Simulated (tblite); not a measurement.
**Si₂H₄OF₂: frequency calculation**

System: Si₂H₄OF₂, SMILES O[SiH](F)[SiH2]F.
Method: GFN2-xTB, R-SCC (tblite 0.8.0).

The geometry was optimised with GFN2-xTB.

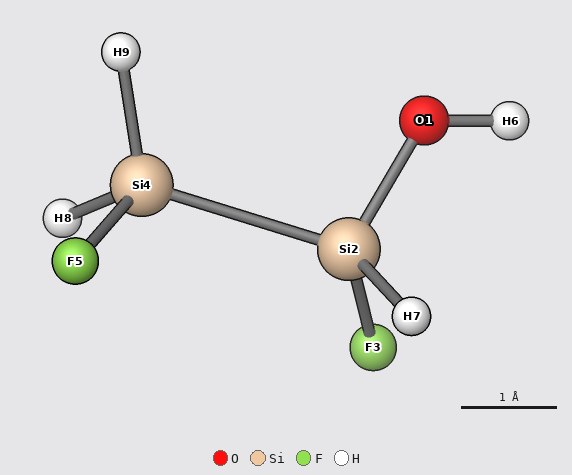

The input geometry (ball-and-stick view, seen at a tilt; atoms are numbered from 1 in the order of the input). Bond lengths as drawn: F–Si 1.62 Å, H–O 0.95 Å, H–Si 1.46 Å, O–Si 1.62 Å and Si–Si 2.28 Å.

The input (xtb_job.py):
```python
import json
import numpy as np
from tblite.interface import Calculator
from tblite.interface import symbols_to_numbers
from ase.data import atomic_masses

geometry = """
O     -1.688916    -0.766238     0.122702
Si    -0.569191     0.071785    -0.693815
F     -0.161121    -0.860659    -1.956902
Si     1.148563     0.240537     0.801115
F      1.805323     1.703719     0.598413
H     -2.431940    -1.187700    -0.302559
H     -1.149867     1.219741    -1.384329
H      2.281954    -0.662985     0.604968
H      0.765195     0.241811     2.210406
"""
lines = [l.split() for l in geometry.strip().splitlines()]
symbols = [l[0] for l in lines]
numbers = np.array(symbols_to_numbers(symbols))
positions = np.array([l[1:4] for l in lines], float) / 0.5291772

xtb = Calculator("GFN2-xTB", numbers, positions, charge=0, uhf=0)
xtb.set("verbosity", 0)
xtb.set("accuracy", 0.01)
wfn = xtb.singlepoint()
h = 0.1  # bohr
n = positions.size
H, D = np.zeros((n, n)), np.zeros((n, 3))
for a in range(n):
    g, d = [], []
    for sign in (1, -1):
        x = positions.ravel().copy()
        x[a] += sign * h
        xtb.update(x.reshape(-1, 3))
        y = xtb.singlepoint()
        g.append(y.get('gradient').ravel())
        d.append(y.get('dipole'))
    H[a], D[a] = (g[0] - g[1]) / (2 * h), (d[0] - d[1]) / (2 * h)
mass = np.repeat(atomic_masses[numbers], 3)
H = (H + H.T) / 2 / np.sqrt(np.outer(mass, mass))
# project out translations and rotations
com = positions - atomic_masses[numbers] @ positions / atomic_masses[numbers].sum()
T = [np.tile(v, len(numbers)) for v in np.eye(3)] + [np.cross(com, v).ravel() for v in np.eye(3)]
U, sv, _ = np.linalg.svd((np.array(T) * np.sqrt(mass)).T)
Q = U[:, (sv > 1e-3 * sv.max()).sum():]
w, V = np.linalg.eigh(Q.T @ H @ Q)
freq = np.sign(w) * np.sqrt(np.abs(w)) * 5140.487
inten = (((Q @ V).T / np.sqrt(mass)) @ D) ** 2
inten = inten.sum(axis=1) * 974.88
print(f"E = {wfn.get('energy'):.8f} Eh, max gradient {np.abs(wfn.get('gradient')).max():.2e} Eh/bohr")
print("mode   frequency/cm^-1   IR/(km/mol)")
for i, (v, s) in enumerate(zip(freq, inten), 1):
    print(f"{i:4d} {v:14.2f} {s:14.3f}")
zpe = freq[freq > 0].sum() / 2 / 219474.63
print(f"imaginary modes: {(freq < -10).sum()}, zero-point energy {zpe:.6f} Eh = {zpe * 627.5095:.4f} kcal/mol")
out = {k: np.asarray(wfn.get(k)).tolist() for k in ("energy", "gradient", "charges", "dipole", "orbital-energies", "orbital-occupations")}
out.update(symbols=symbols, positions=(positions * 0.529177210903).tolist(), frequencies=freq.tolist(), intensities=inten.tolist(), zpe=zpe)
json.dump(out, open("results.json", "w"))
```

Command:
```bash
python xtb_job.py
```

The program's output:
```
E = -19.21054085 Eh, max gradient 7.20e-06 Eh/bohr
mode   frequency/cm^-1   IR/(km/mol)
   1         -25.04          1.208
   2         114.14         10.785
   3         141.42          9.087
   4         164.70         52.650
   5         217.05         22.998
   6         302.20         99.550
   7         425.39         71.486
   8         485.80          5.567
   9         576.46         30.512
  10         639.68        476.628
  11         688.50         87.003
  12         720.79         34.518
  13         756.63         99.725
  14         785.85        421.951
  15         801.60        211.052
  16         820.71        147.211
  17         914.11        176.549
  18        2269.99        208.635
  19        2281.40        395.385
  20        2310.96        227.937
  21        3652.40          9.816
imaginary modes: 1, zero-point energy 0.043444 Eh = 27.2616 kcal/mol
```

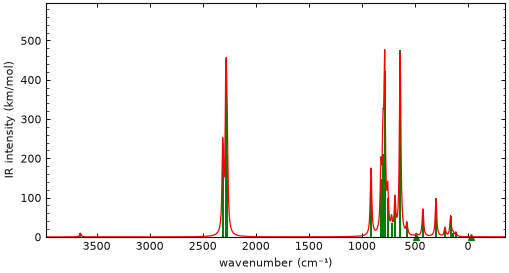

Harmonic infrared spectrum, unscaled: sticks (degenerate modes added up, dark ones marked on the axis) with a Lorentzian envelope of 16 cm⁻¹ full width, scaled to the tallest stick; imaginary modes are drawn at negative wavenumbers. 21 modes from 25i to 3652 cm⁻¹, 1 imaginary beyond 8i (25i cm⁻¹): not a clean minimum; so soft a mode can be a shallow saddle, an incomplete relaxation or noise of the force constants. The strongest line is at 640 cm⁻¹ (477 km/mol).

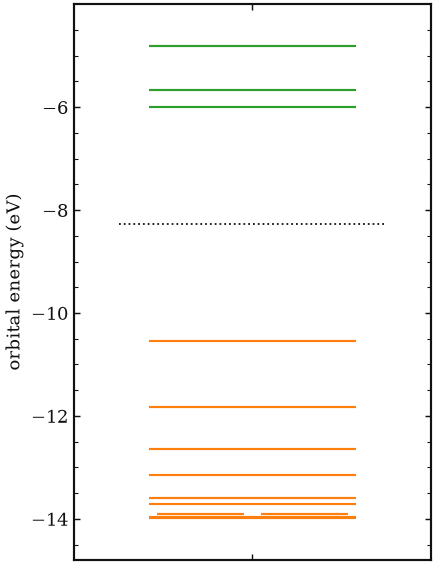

Orbital energies near the frontier; the dotted line parts filled from empty levels, and levels within 0.02 eV of each other stand side by side. Highest filled −10.54 eV, lowest empty −5.99 eV, 4.55 eV apart.

Key numbers:

```csv
quantity,value
outcome,converged
total energy,−19.210541 hartree
basis functions,34
largest force,0.000 eV/Å
HOMO,−10.54 eV
LUMO,−5.99 eV
zero-point energy,0.043444 hartree
dipole moment,2.33 D
"wavenumbers, lowest and highest",25i and 3652 cm⁻¹
hardware,"1 thread of Intel Xeon @ 2.50GHz (Skylake/Cascade Lake), 189 GiB of memory available, shared host"
wall time,2 s
peak memory,0.11 GiB
```

Remarks:

Settings chosen away from the usual ones: displacement. These settings are looser than, or depart from, a standard set-up, so the numbers are not reference values for this system.
